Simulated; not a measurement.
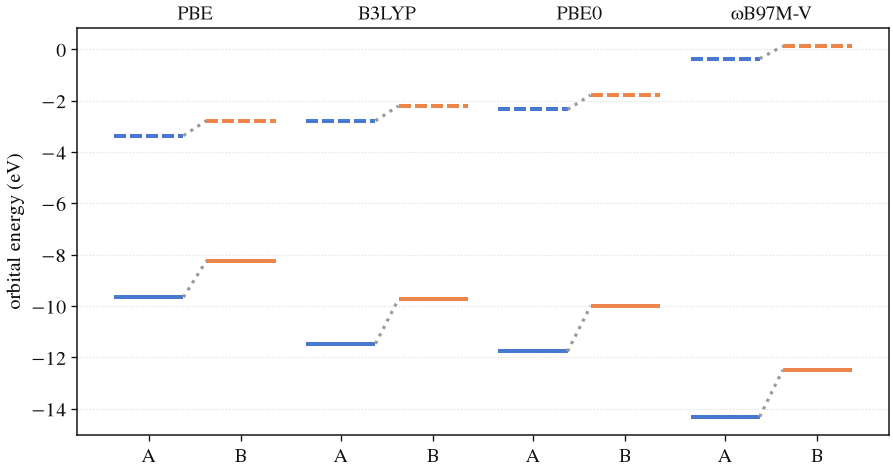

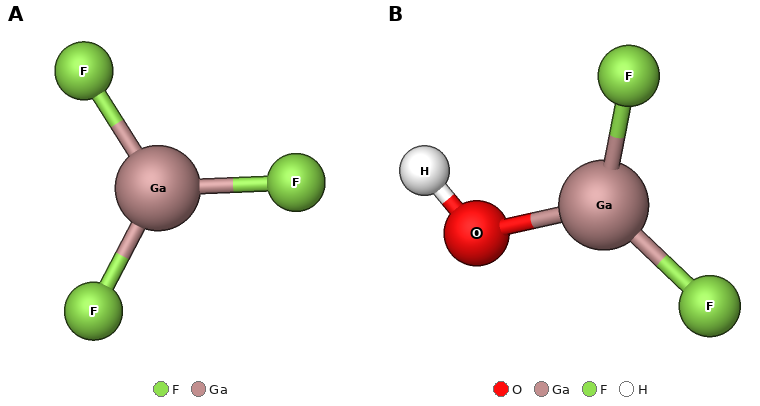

One change: A, GaF₃ (SMILES [F][Ga]([F])[F]), becomes B, GaHOF₂ (SMILES [OH][Ga]([F])[F]). F on Ga is replaced by OH. HOMO (solid) and LUMO (dashed) computed in def2-TZVPP at PBE0-D4/def2-TZVP geometries, both minima by their frequencies, gas phase. Empty levels above zero depend strongly on the basis.

What does the change do to HOMO and LUMO?

PBE: the HOMO rises by 1.42 eV, the LUMO rises by 0.59 eV, and the separation goes from 6.29 to 5.46 eV. B3LYP: the HOMO rises by 1.74 eV, the LUMO rises by 0.58 eV, and the separation goes from 8.68 to 7.53 eV. PBE0: the HOMO rises by 1.78 eV, the LUMO rises by 0.56 eV, and the separation goes from 9.43 to 8.21 eV. ωB97M-V: the HOMO rises by 1.83 eV, the LUMO rises by 0.49 eV, and the separation goes from 13.95 to 12.61 eV.

Do the functionals agree on the effect?

They agree on the direction for both levels; the HOMO shift lies between 1.42 and 1.83 eV and the LUMO shift between 0.49 and 0.59 eV, while the separations themselves differ by up to 7.7 eV between functionals.
